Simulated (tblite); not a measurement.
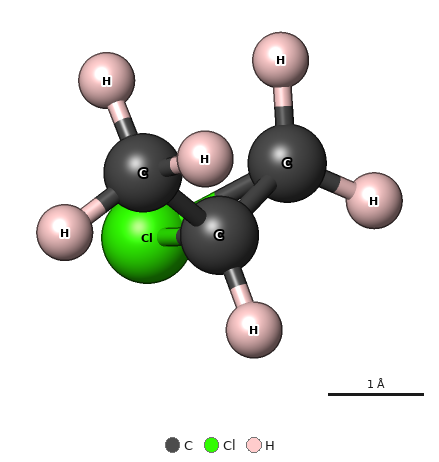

The structure as given in the input (ball-and-stick view, seen at a tilt). Bond lengths as drawn: C–C 1.47 to 1.48 Å, C–Cl 1.80 to 1.88 Å and C–H 1.09 Å.

Relaxed scan of C3H6Cl (charge +1)

System: C3H6Cl, charge +1.
Method: GFN2-xTB relaxed scan under a harmonic restraint, gas phase (tblite 0.8.0).

Input
```
{"job": {"xc": "GFN2-xTB", "basis": "xTB", "coordinate": [["d", [4, 0], 1], ["d", [4, 1], -1]], "kind": "drive"}, "charge": 1, "multiplicity": 1}
C     -1.238364     0.161803     0.160625
C      0.040602    -0.449973    -0.257946
C      1.348195     0.068630     0.181271
Cl     1.030328     0.510964    -1.535624
H     -2.012679     0.033601    -0.593410
H     -1.574080    -0.372241     1.053096
H     -1.141844     1.215341     0.410217
H     -0.007684    -1.491379    -0.567874
H      1.372917     0.933895     0.837511
H      2.191492    -0.605985     0.289604
```

The first line tells a small driver script what to run in tblite; the rest is the geometry in Å.

Run as:
```bash
OMP_NUM_THREADS=1 python <driver script> task.json out
```

The program's output
```
point  coordinate     E/eV
  0     -0.921     -368.16516
  1     -0.789     -367.98342
  2     -0.647     -367.67825
  3     -0.385     -367.35088
  4     -0.205     -367.23418
  5     -0.026     -367.13488
```

Summary

```tsv
quantity	value
outcome	converged
hardware	1 CPU thread, shared host
wall time	0.61 s
peak memory	0.19 GiB
```

Hardware used: one thread of Arm Neoverse V1. The machine was shared with other jobs.
